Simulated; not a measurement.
# Bands of Bi₂Te₃ quintuple layer monolayer along high-symmetry lines

Bi₂Te₃ quintuple layer monolayer; a = 4.354 Å in the plane. These bands were computed with PBE (a plane-wave cutoff of 420 eV and 12 × 12 × 1 k-points). Zero is the top of the valence band.

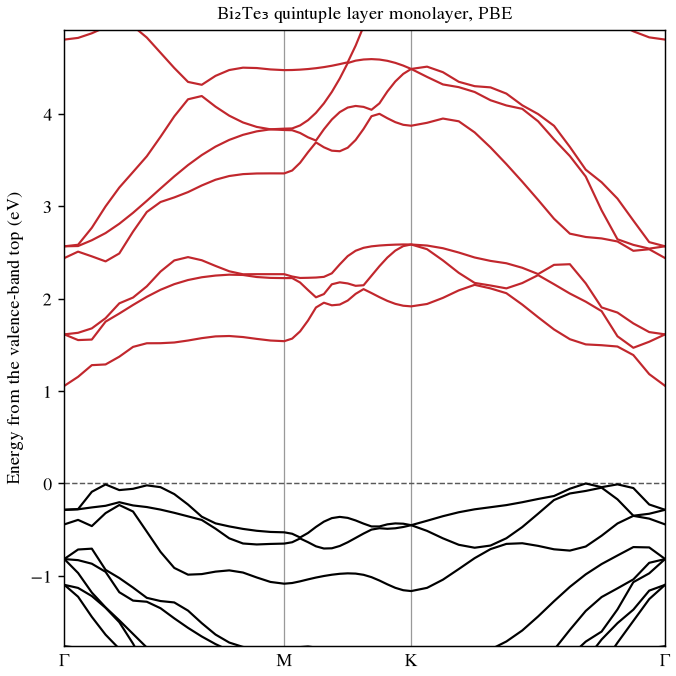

On the lines shown, the highest filled state is between Γ and K (about 31 % of the way from Γ), the lowest empty one at Γ. The gap between them is 1.06 eV and indirect; the smallest vertical gap is 1.30 eV, between Γ and M (about 19 % of the way from Γ). Another maximum, between Γ and M (about 19 % of the way from Γ), lies only 11 meV lower. Gaps from PBE tend to fall short of measured ones, often by a third or more. Spin–orbit coupling is left out.

The run (SCF, bands and DOS, PBE-D3(BJ), Bi2Te3, 5 atoms, k-mesh 12×12×1, cutoff 420 eV) took 26 s on 4 threads of Intel Xeon Platinum 8259CL at 2.50GHz (Skylake/Cascade Lake), shared host.
